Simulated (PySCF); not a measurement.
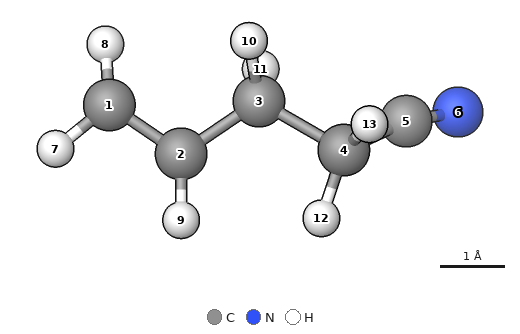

**Figure 1.** The input geometry (ball-and-stick view, seen at a tilt; atoms are numbered from 1 in the order of the input).

**Run report: C₅H₇N, NMR shielding calculation**

System: C₅H₇N (4-pentenenitrile), SMILES C=CCCC#N.
Method: GIAO PBE0/pcSseg-1 NMR shielding, non-relativistic, gas phase (PySCF 2.14.0).

The geometry comes from this level: GFN2-xTB, MD frame at 5314.5 fs, 900 K. Figures and captions count atoms from 1; the log counts them from 0 in places.

The program's output
```
coarse grid: 10832 points
cycle   1  E = -248.9639047582  dE =  6.381e-01  |g| = 4.758e-01  |ddm| = 3.194e+00
cycle   2  E = -248.8042525837  dE =  1.597e-01  |g| = 9.804e-01  |ddm| = 1.125e+00
cycle   3  E = -249.0184638704  dE = -2.142e-01  |g| = 1.500e-01  |ddm| = 7.465e-01
cycle   4  E = -249.0236937568  dE = -5.230e-03  |g| = 3.575e-02  |ddm| = 1.289e-01
cycle   5  E = -249.0239726473  dE = -2.789e-04  |g| = 1.073e-02  |ddm| = 3.675e-02
cycle   6  E = -249.0239982392  dE = -2.559e-05  |g| = 3.719e-03  |ddm| = 1.030e-02
cycle   7  E = -249.0240013793  dE = -3.140e-06  |g| = 1.317e-03  |ddm| = 3.740e-03
final grid: 104640 points
cycle   8  E = -249.0603186460  dE = -2.761e-05  |g| = 7.101e-03  |ddm| = 2.506e-02
cycle   9  E = -249.0603120902  dE =  6.556e-06  |g| = 8.768e-03  |ddm| = 1.309e-02
cycle  10  E = -249.0603309256  dE = -1.884e-05  |g| = 2.019e-03  |ddm| = 7.744e-03
cycle  11  E = -249.0603319644  dE = -1.039e-06  |g| = 2.231e-04  |ddm| = 1.544e-03
cycle  12  E = -249.0603319712  dE = -6.825e-09  |g| = 1.554e-04  |ddm| = 2.744e-04
cycle  13  E = -249.0603319755  dE = -4.249e-09  |g| = 6.963e-05  |ddm| = 1.351e-04
cycle  14  E = -249.0603319765  dE = -1.092e-09  |g| = 8.130e-06  |ddm| = 4.611e-05
cycle  15  E = -249.0603319766  dE = -1.216e-11  |g| = 2.267e-06  |ddm| = 7.253e-06
```

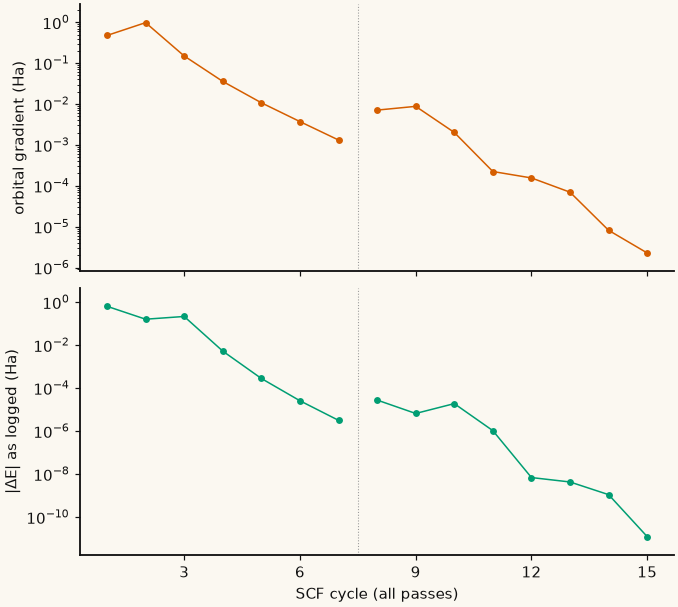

**Figure 2.** Convergence of the self-consistent field: orbital gradient and size of the energy change against the SCF cycle. The dotted line marks the change from a coarse to the final integration grid. The first 7 cycles use a coarse grid, the final grid takes over at cycle 8, and the field converges after 15 cycles in all.

```
converged SCF energy = -249.0603319766

GIAO shielding tensors (ppm)
atom      isotropic    diamagn.    paramagn.     s11        s22        s33       span
  0 C       49.045     245.988    -196.943    -94.186     77.094    164.228    258.414
  1 C       22.410     271.754    -249.344   -125.183     56.281    136.130    261.313
  2 C      153.978     249.873     -95.895    129.604    139.113    193.218     63.614
  3 C      168.160     239.904     -71.745    150.440    174.402    179.637     29.197
  4 C       56.024     242.517    -186.493    -72.025    -55.054    295.152    367.178
  5 N      -56.629     329.070    -385.699   -255.865   -196.415    282.393    538.258
  6 H       25.488      33.212      -7.725     20.180     23.967     32.316     12.136
  7 H       24.808      33.557      -8.749     18.664     25.982     29.777     11.113
  8 H       24.906      39.185     -14.279     20.106     25.691     28.920      8.814
  9 H       27.224      37.238     -10.014     21.718     28.198     31.757     10.038
 10 H       30.514      29.087       1.428     26.665     31.652     33.226      6.561
 11 H       28.013      20.697       7.315     23.182     27.652     33.204     10.022
 12 H       30.036      31.857      -1.821     25.701     29.386     35.022      9.320
```

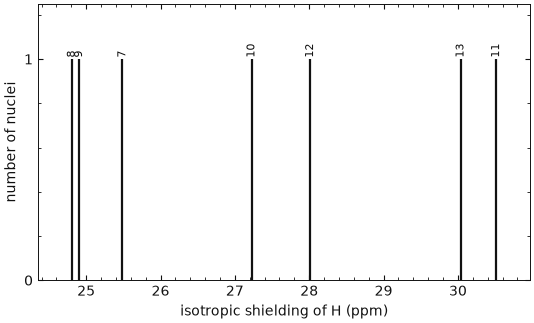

**Figure 3.** Isotropic shieldings of the hydrogen nuclei in this fixed geometry, labelled by atom number; shielding grows to the right, so chemical shift grows to the left. The least shielded is H8 (24.8 ppm), the most shielded H11 (30.5 ppm).

This output came from the following input.

The input
```
{"job": {"kind": "nmr", "xc": "PBE0", "basis": "pcSseg-1", "pop": false}, "charge": 0, "multiplicity": 1}
C      3.882816    -4.820521    -3.008675
C      3.733165    -5.924038    -2.212030
C      4.770039    -5.978231    -1.156699
C      4.557958    -7.087895    -0.060447
C      5.857842    -7.733669     0.134250
N      6.786345    -8.443477     0.249956
H      3.015603    -4.812533    -3.684937
H      4.793496    -4.313898    -3.196432
H      2.886368    -6.572290    -2.236002
H      4.956387    -4.920497    -0.724784
H      5.663928    -6.027283    -1.600298
H      3.704060    -7.681226    -0.507549
H      4.443330    -6.606389     0.860330
```

The first line tells a small driver script what to run in PySCF; the rest is the geometry in Å.

Run as:
```bash
OMP_NUM_THREADS=1 python <driver script> task.json out
```

Summary

| quantity | value |
| --- | --- |
| outcome | converged |
| total energy | −249.060332 hartree |
| HOMO | −7.41 eV |
| LUMO | −0.81 eV |
| dipole moment | 3.79 D |
| isotropic shielding, C | 22.4 to 168.2 ppm |
| isotropic shielding, N | −56.6 ppm |
| isotropic shielding, H | 24.8 to 30.5 ppm |
| hardware | 1 CPU thread, shared host |
| wall time | 11 s |
| peak memory | 0.7 GiB |

Hardware: one thread of Intel Xeon 6975P-C. The machine was shared with other jobs.
